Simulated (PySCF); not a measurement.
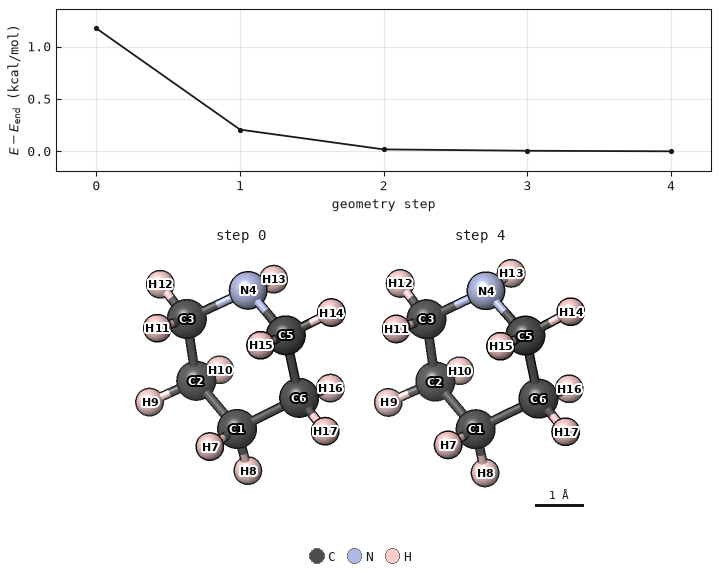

First and last geometry of a relaxation of C$_{5}$H$_{11}$N, with the history of the run. The picture is a ball-and-stick view, seen at a tilt.

The start comes from MMFF94s.

Theory: PySCF, PBE0-D3(BJ)/def2-SVP geometry optimisation, gas phase. 

Read the history and describe the run.

Answer. It converged. The largest move after the best rigid fit is that of H13, 0.15 Å. Largest moves by element: H 0.15 Å, N 0.05 Å, C 0.03 Å. Near-neighbour distances that change, for instance: C3–N4 1.465 → 1.450 Å, C1–H7 1.097 → 1.106 Å, C1–H8 1.095 → 1.102 Å. Bond angles that change, for instance: N4–C5–C6 111.8° → 114.0°. The energy falls by 1.17 kcal/mol in 4 geometry steps. Cost: 26 s on 1 thread of AMD EPYC 9R45 96-Core Processor, with other jobs on the host.
